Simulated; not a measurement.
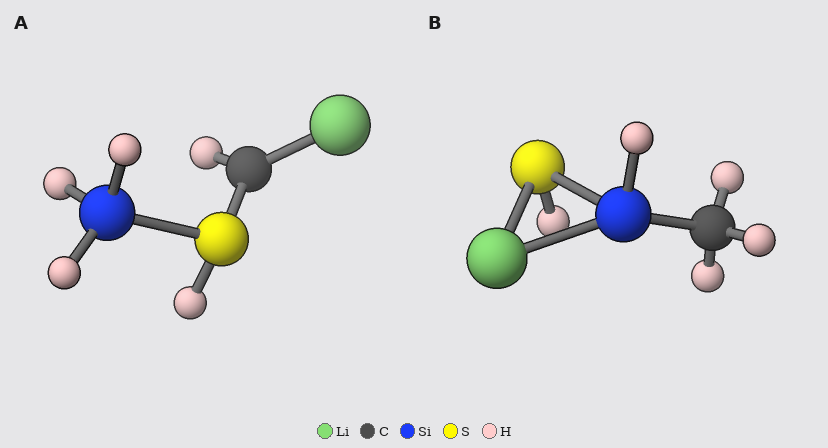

2 stationary structures of one formula. Geometries: PBE-D4/def2-SVP. Electronic energies: PBE-D4/def2-SVP, without zero-point energy. No frequency run is at hand to confirm each as a minimum. Each is one conformer, not always the lowest.

> Rank them by energy, lowest first.

B is lowest; A lies 3.993 eV above it.

Of two timed runs behind this (inputs of 9 atoms), the shorter took 31 s of wall time and the longer 37 s, on 2 threads of Intel Xeon Platinum 8175M. The hosts were shared with other jobs. The program was a development build.
